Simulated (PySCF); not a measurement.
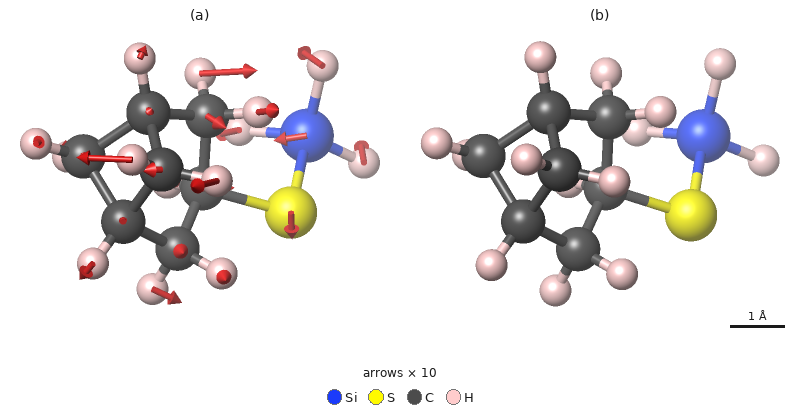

The structure of C7H14SSi before (left) and after (right) a relaxation, at one scale. The red arrows give the displacements, magnified 10 times.

The picture is a ball-and-stick view, seen from a free direction.

The start comes from GFN2-xTB. Its atoms were then displaced at random by about 0.01 Å.

These are results of PBE0-D3(BJ)/def2-SVP geometry optimisation, gas phase (PySCF), not measurements. 

Q: What changed between the two?

A: Over 4 geometry steps the energy falls by 0.263 eV. The atom that moves furthest after the best rigid fit is an H atom (0.12 Å). Largest moves by element: H 0.12 Å, Si 0.06 Å, C 0.06 Å, S 0.06 Å. Some distances before and after: H–Si 1.424 → 1.491 Å, C–C 1.491 → 1.535 Å, C–H 1.070 → 1.101 Å, H–Si 1.469 → 1.497 Å. Among the angles between lasting bonds that change: S–Si–H 109.1° → 113.4°, H–C–H 110.8° → 106.6°, H–Si–H 113.1° → 109.1°.

Time and hardware: the PBE0-D3(BJ)/def2-SVP geometry optimisation behind this (23 atoms in its input) needed 3.6 min on one thread of Arm Neoverse N1, with a peak memory of 1 GiB. The host was shared with other jobs, which can slow a run.
